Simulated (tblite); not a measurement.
# C5H8NOSi: geometry relaxation

C5H8NOSi, multiplicity 2, computed with GFN2-xTB geometry optimisation, gas phase (tblite 0.8.0).

It belongs to a series of runs on one base structure; here: H removed from sp3 C.

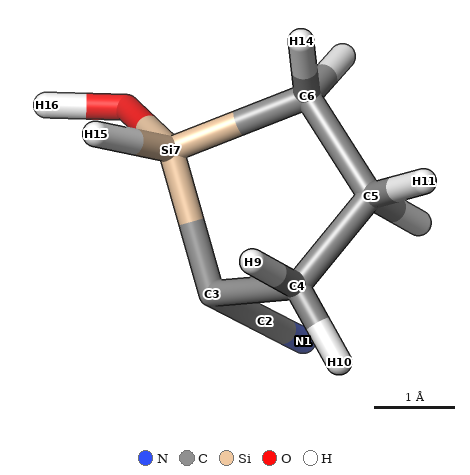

**Figure 1.** The structure as given in the input (stick view, seen at a tilt; atoms are numbered from 1 in the order of the input). Bond lengths as drawn: C–C 1.49 to 1.52 Å, C–H 1.09 to 1.13 Å, C–N 1.15 Å, C–Si 1.87 to 1.89 Å, H–O 1.00 Å, H–Si 1.46 Å and O–Si 1.69 Å.

### Summary

```json
{"quantity": "outcome", "value": "converged"}
{"quantity": "total energy", "value": "−638.3039 eV"}
{"quantity": "hardware", "value": "1 CPU thread, shared host"}
{"quantity": "wall time", "value": "0.64 s"}
{"quantity": "peak memory", "value": "0.18 GiB"}
```

### The input
```
{"job": {"kind": "relax", "xc": "GFN2-xTB", "basis": "xTB"}, "charge": 0, "multiplicity": 2}
N      0.368200     2.261700    -2.074700
C      0.250200     1.860200    -1.005700
C      0.141800     1.337000     0.388500
C     -1.213500     0.664300     0.557500
C     -1.280100    -0.518800    -0.357300
C     -0.070500    -1.386800    -0.159600
Si     1.185300    -0.202200     0.603600
O      2.642200    -0.108000    -0.252700
H     -1.212700     0.247500     1.611300
H     -2.042900     1.361700     0.405700
H     -2.188800    -1.108700    -0.104000
H     -1.352200    -0.100700    -1.394300
H      0.276700    -1.703700    -1.142200
H     -0.226100    -2.246100     0.497700
H      1.336400    -0.464900     2.036200
H      3.378400     0.116600     0.378700
```

The first line tells a small driver script what to run in tblite; the rest is the geometry in Å.

Run as:
```bash
OMP_NUM_THREADS=1 python <driver script> task.json out
```

### Log
```
step      E/eV     max force
  0    -636.99483    3.780
  1    -637.37724    4.166
  2    -637.44933    4.087
  3    -637.60729    0.918
  4    -637.64613    0.428
  5    -637.69278    0.458
  6    -637.71254    0.434
  7    -637.73995    0.413
  8    -637.75734    0.349
  9    -637.77420    0.292
 10    -637.78600    0.312
 11    -637.79780    0.296
 12    -637.81046    0.283
 13    -637.82570    0.352
 14    -637.84460    0.422
 15    -637.86457    0.351
 16    -637.88134    0.323
 17    -637.89721    0.381
 18    -637.91443    0.717
 19    -637.92012    0.810
 20    -637.94734    0.367
 21    -637.96381    0.311
 22    -637.98337    0.261
 23    -637.99890    0.381
 24    -638.01906    0.760
 25    -638.03280    0.582
 26    -638.04801    0.471
 27    -638.05976    0.294
 28    -638.07266    0.303
 29    -638.08276    0.282
 30    -638.09185    0.645
 31    -638.09549    1.161
 32    -638.11067    0.232
 33    -638.11925    0.199
 34    -638.12848    0.186
 35    -638.13347    0.366
 36    -638.14037    0.383
 37    -638.14875    0.195
 38    -638.15666    0.204
 39    -638.16282    0.300
 40    -638.16897    0.538
 41    -638.17648    0.230
 42    -638.18760    0.563
 43    -638.19297    0.424
 44    -638.20058    0.406
 45    -638.20613    0.237
 46    -638.20990    0.259
 47    -638.21357    0.328
 48    -638.21606    0.306
 49    -638.21878    0.188
 50    -638.22078    0.124
 51    -638.22314    0.155
 52    -638.22541    0.148
 53    -638.22809    0.142
 54    -638.23069    0.130
 55    -638.23277    0.102
 56    -638.23418    0.105
 57    -638.23540    0.092
 58    -638.23699    0.107
 59    -638.23927    0.119
 60    -638.24172    0.138
 61    -638.24433    0.125
 62    -638.24729    0.158
 63    -638.25097    0.195
 64    -638.25522    0.168
 65    -638.25964    0.150
 66    -638.26320    0.137
 67    -638.26597    0.140
 68    -638.26852    0.165
 69    -638.27158    0.158
 70    -638.27381    0.112
 71    -638.27574    0.105
 72    -638.27736    0.145
 73    -638.27908    0.109
 74    -638.28078    0.086
 75    -638.28274    0.107
 76    -638.28414    0.147
 77    -638.28639    0.182
 78    -638.28923    0.162
 79    -638.29285    0.166
 80    -638.29579    0.100
 81    -638.29772    0.106
 82    -638.29868    0.093
 83    -638.29972    0.109
 84    -638.30075    0.063
 85    -638.30187    0.085
 86    -638.30232    0.052
 87    -638.30260    0.031
 88    -638.30276    0.039
 89    -638.30291    0.036
 90    -638.30304    0.030
 91    -638.30314    0.023
 92    -638.30321    0.025
 93    -638.30329    0.027
 94    -638.30337    0.024
 95    -638.30346    0.022
 96    -638.30352    0.022
 97    -638.30358    0.020
 98    -638.30365    0.022
 99    -638.30372    0.017
100    -638.30379    0.015
101    -638.30384    0.015
102    -638.30386    0.010
```

### Trajectory as extended XYZ (Å, eV, eV/Å), 7 of the 103 frames kept, from step=0 to step=102
```
16
Properties=species:S:1:pos:R:3:forces:R:3 step=0 energy=-636.99483
N     0.3682    2.2617   -2.0747   -0.0380   0.1110  -0.2440
C     0.2502    1.8602   -1.0057   -0.0280  -0.5640   3.2980
C     0.1418    1.3370    0.3885   -0.5700  -0.2180  -3.7300
C    -1.2135    0.6643    0.5575    0.1510   0.9300   2.0060
C    -1.2801   -0.5188   -0.3573   -1.5370  -0.1790  -0.7230
C    -0.0705   -1.3868   -0.1596    1.0890  -0.0930  -0.4100
Si    1.1853   -0.2022    0.6036    2.2130   0.3030  -0.4250
O     2.6422   -0.1080   -0.2527   -0.1180   0.1340   2.3140
H    -1.2127    0.2475    1.6113   -0.4070   0.6720  -0.7890
H    -2.0429    1.3617    0.4057    0.0170  -0.1380   0.1190
H    -2.1888   -1.1087   -0.1040    0.2180   0.4260  -0.4980
H    -1.3522   -0.1007   -1.3943    0.0160  -0.7090   0.6210
H     0.2767   -1.7037   -1.1422    0.0210  -0.4810   0.1570
H    -0.2261   -2.2461    0.4977   -0.1880   0.1120  -0.3450
H     1.3364   -0.4649    2.0362    0.1650   0.0330   0.0050
H     3.3784    0.1166    0.3787   -1.0040  -0.3400  -1.3550
16
Properties=species:S:1:pos:R:3:forces:R:3 step=17 energy=-637.89721
N     0.4095    2.6969   -1.8228    0.0360  -0.0190   0.1140
C     0.2577    2.0010   -0.9035   -0.0250   0.1740   0.1270
C     0.0969    1.1726    0.1681    0.1330   0.0320   0.0420
C    -1.2760    0.6756    0.5173    0.1710   0.1760  -0.0690
C    -1.3401   -0.6049   -0.3197   -0.0820   0.0730  -0.0050
C    -0.0490   -1.4187   -0.1214   -0.0430  -0.1090  -0.1380
Si    1.2757   -0.2423    0.5925   -0.1000   0.1310   0.1120
O     2.7452   -0.3948   -0.0752   -0.0590   0.0580  -0.1630
H    -1.3547    0.4350    1.5802    0.0440   0.0970  -0.0400
H    -2.0578    1.3813    0.2307   -0.0090  -0.0460   0.0770
H    -2.2225   -1.1990   -0.1057   -0.1650  -0.0880   0.2170
H    -1.4370   -0.2677   -1.3492    0.1270  -0.1560  -0.2660
H     0.2485   -1.7985   -1.0887    0.2220  -0.2260  -0.2110
H    -0.2420   -2.2858    0.5006    0.0400  -0.0380   0.1760
H     1.4530   -0.3132    2.0424   -0.0950   0.0130   0.0830
H     3.4848    0.1713    0.1427   -0.1940  -0.0720  -0.0540
16
Properties=species:S:1:pos:R:3:forces:R:3 step=34 energy=-638.12848
N     0.5794    3.3378   -1.1932    0.0350  -0.1050   0.1490
C     0.3703    2.3484   -0.6159    0.0540   0.0190  -0.0920
C     0.1304    1.1609   -0.0031   -0.0300  -0.0290   0.0290
C    -1.2538    0.6709    0.2435   -0.0380   0.0420   0.0990
C    -1.3491   -0.7680   -0.2913    0.0100   0.0950  -0.0460
C    -0.0471   -1.5368   -0.0064   -0.0120  -0.0230   0.0120
Si    1.2330   -0.2526    0.5631    0.0460   0.0800  -0.0520
O     2.6334   -0.5330   -0.1939    0.0740  -0.0030  -0.0820
H    -1.3875    0.6314    1.3294   -0.1130   0.0630   0.0630
H    -2.0159    1.3305   -0.1741   -0.0370  -0.0750  -0.0450
H    -2.2136   -1.2718    0.1471    0.0490   0.0380  -0.0600
H    -1.5022   -0.7003   -1.3658   -0.0720  -0.0730  -0.1320
H     0.3068   -2.0348   -0.9073   -0.0420  -0.0300  -0.0460
H    -0.2296   -2.3266    0.7147    0.0510   0.0050   0.1590
H     1.3913   -0.1415    2.0172    0.0900  -0.0200  -0.0080
H     3.3468    0.0946   -0.2755   -0.0650   0.0160   0.0530
16
Properties=species:S:1:pos:R:3:forces:R:3 step=51 energy=-638.22314
N     0.8596    3.4883   -0.5532   -0.0710   0.0550  -0.0430
C     0.4286    2.4292   -0.3424    0.0900  -0.0370   0.0340
C     0.0749    1.1466   -0.0756   -0.0350  -0.0750   0.1310
C    -1.3217    0.6557    0.0506   -0.0070   0.0030  -0.0280
C    -1.3666   -0.8468   -0.2830    0.0150   0.0100   0.0120
C    -0.0663   -1.5634    0.1206   -0.0040   0.0010   0.0400
Si    1.2479   -0.2332    0.4298    0.0420   0.0820  -0.0080
O     2.5675   -0.4688   -0.4767   -0.0060  -0.0850  -0.0950
H    -1.6338    0.8053    1.0944    0.0190  -0.0060  -0.0450
H    -2.0160    1.2249   -0.5739    0.0050  -0.0180   0.0160
H    -2.2210   -1.3078    0.2145   -0.0420   0.0160  -0.0680
H    -1.5129   -0.9474   -1.3595    0.0080  -0.0080  -0.0030
H     0.2288   -2.2722   -0.6487    0.0160   0.0000  -0.0280
H    -0.2133   -2.1474    1.0260   -0.0780  -0.0050   0.0420
H     1.6317   -0.0872    1.8352    0.0190   0.0140   0.0730
H     3.3051    0.1331   -0.4694    0.0310   0.0540  -0.0300
16
Properties=species:S:1:pos:R:3:forces:R:3 step=68 energy=-638.26852
N     0.7551    3.5331   -0.4097   -0.0510  -0.1100   0.0780
C     0.4097    2.4488   -0.1662    0.1080   0.1030  -0.0700
C     0.0905    1.1496    0.0718   -0.0340  -0.0350   0.0250
C    -1.3098    0.6523    0.0092    0.0090   0.0490   0.0240
C    -1.3089   -0.8461   -0.3358   -0.0340   0.0830  -0.0060
C    -0.0771   -1.5606    0.2488   -0.1470   0.0010  -0.0070
Si    1.2821   -0.2504    0.4788   -0.0400  -0.0280  -0.0640
O     2.4437   -0.4862   -0.6296   -0.0050  -0.0680   0.0040
H    -1.7723    0.8065    0.9952    0.0420  -0.0220  -0.0410
H    -1.8999    1.2323   -0.7109    0.0030  -0.0830   0.0890
H    -2.2420   -1.2956    0.0133    0.0880  -0.0560  -0.0220
H    -1.2913   -0.9351   -1.4237    0.0500  -0.0240   0.0070
H     0.2188   -2.3715   -0.4147    0.0420   0.0300   0.0550
H    -0.3229   -2.0214    1.2063   -0.0220   0.0680  -0.0310
H     1.8524   -0.1676    1.8260   -0.0260   0.0450  -0.0350
H     3.1642    0.1207   -0.7702    0.0160   0.0470  -0.0040
16
Properties=species:S:1:pos:R:3:forces:R:3 step=85 energy=-638.30187
N     0.7456    3.5623   -0.1839   -0.0020  -0.0260   0.0180
C     0.4098    2.4560   -0.0579    0.0150   0.0740  -0.0380
C     0.0948    1.1411    0.0638   -0.0280  -0.0280   0.0090
C    -1.3001    0.6318   -0.0296   -0.0020   0.0000   0.0030
C    -1.2552   -0.8545   -0.4042    0.0140  -0.0060   0.0150
C    -0.1128   -1.5368    0.3568   -0.0190  -0.0190   0.0430
Si    1.2924   -0.2625    0.4418   -0.0020   0.0150  -0.0230
O     2.3774   -0.5507   -0.7321   -0.0040  -0.0140   0.0030
H    -1.7676    0.7456    0.9584   -0.0120  -0.0060  -0.0280
H    -1.8953    1.2179   -0.7369   -0.0080  -0.0350   0.0370
H    -2.2126   -1.3358   -0.1935    0.0080   0.0340  -0.0030
H    -1.0717   -0.9371   -1.4776    0.0240   0.0070   0.0120
H     0.1641   -2.4721   -0.1207    0.0100  -0.0090  -0.0400
H    -0.4391   -1.7872    1.3670   -0.0230   0.0150  -0.0170
H     1.9452   -0.1115    1.7403    0.0190   0.0070   0.0120
H     3.0175    0.1025   -1.0031    0.0090  -0.0080  -0.0030
16
Properties=species:S:1:pos:R:3:forces:R:3 step=102 energy=-638.30386
N     0.7440    3.5659   -0.1928    0.0020   0.0040  -0.0010
C     0.4048    2.4607   -0.0680   -0.0010   0.0060   0.0010
C     0.0891    1.1464    0.0653    0.0000  -0.0010   0.0080
C    -1.3032    0.6302   -0.0200    0.0010  -0.0030   0.0020
C    -1.2440   -0.8504   -0.4109    0.0000   0.0000   0.0000
C    -0.1147   -1.5353    0.3655    0.0000   0.0070   0.0030
Si    1.2885   -0.2568    0.4482   -0.0020   0.0020  -0.0060
O     2.3609   -0.5670   -0.7318    0.0010   0.0000  -0.0030
H    -1.7642    0.7259    0.9720   -0.0030  -0.0050   0.0060
H    -1.9151    1.2148   -0.7125    0.0060  -0.0050  -0.0010
H    -2.2056   -1.3331   -0.2287   -0.0040  -0.0050   0.0000
H    -1.0321   -0.9170   -1.4798   -0.0020  -0.0030  -0.0040
H     0.1712   -2.4675   -0.1146   -0.0050  -0.0020  -0.0060
H    -0.4566   -1.7864    1.3694    0.0010   0.0080  -0.0020
H     1.9577   -0.0937    1.7374   -0.0020   0.0040   0.0050
H     3.0116    0.0724   -1.0101    0.0080  -0.0060  -0.0010
```

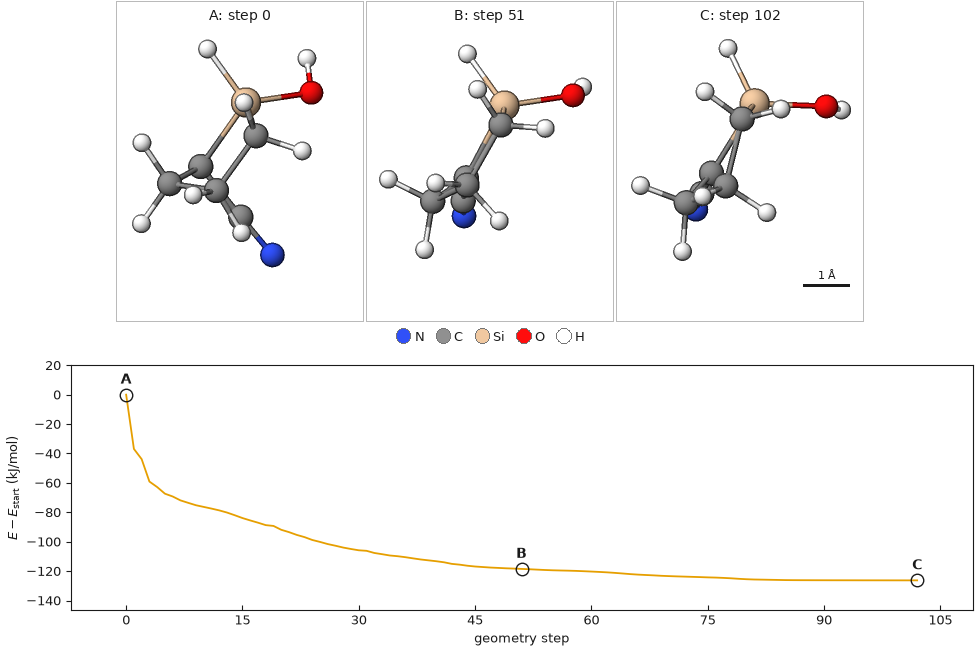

**Figure 2.** Frames of the relaxation (ball-and-stick view, seen at an oblique angle) above the curves, on which the letters mark them (steps are counted from 0).

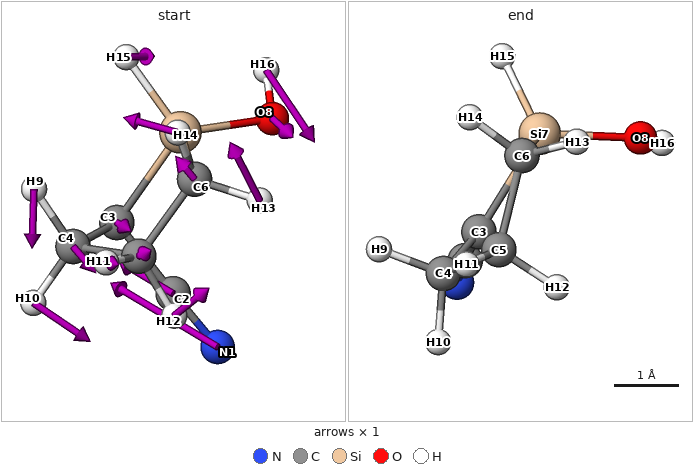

**Figure 3.** Before (left) and after (right) the relaxation, at one scale (ball-and-stick view, seen at an oblique angle). The pink arrows give the displacements, at true length. The atom that moves furthest after the best rigid fit is N1 (2.42 Å). Largest moves by element: N 2.42 Å, H 1.41 Å, C 1.19 Å, O 0.69 Å, Si 0.19 Å. Among the contacts that change: C2–C3 1.493 → 1.358 Å, Si7–O8 1.693 → 1.624 Å, O8–H16 0.996 → 0.954 Å, C4–C5 1.497 → 1.532 Å. Among the angles that change: C2–C3–Si7 110.8° → 126.3°, C2–C3–C4 108.9° → 123.2°, C4–C3–Si7 96.9° → 110.4°. The energy falls by 126.3 kJ/mol in 102 geometry steps. The largest force component goes from 3.7 to 0.008 eV/Å. (Atoms are counted from 1 in the order of the input.)

Hardware: one thread of Arm Neoverse V2. The machine was shared with other jobs.
